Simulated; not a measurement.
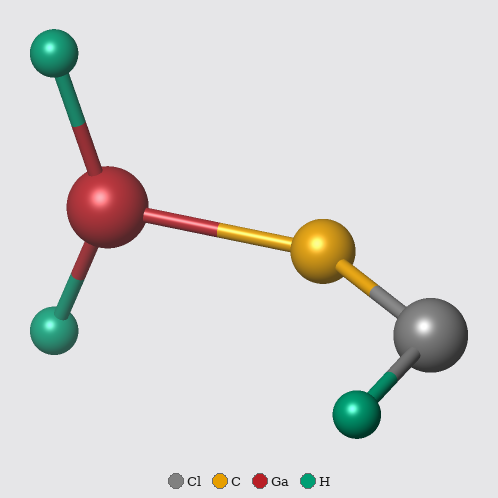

The species has charge +1 and is a spin singlet. Computed geometry: PBE0-D4/def2-TZVP optimisation. No frequency run is at hand to confirm it as a minimum. Properties computed with RKS PBE0-D4/def2-TZVPP.

Q: What is the HOMO energy (Kohn–Sham orbital)?

A: −12.76 eV.

Q: Estimate the LUMO energy (Kohn–Sham orbital).

A: −9.18 eV.

The PBE0-D4/def2-TZVPP run behind this (6 atoms in its input) took 2.7 s of wall time on 2 threads of Arm Neoverse V1. The host was shared, and the program was a development build.
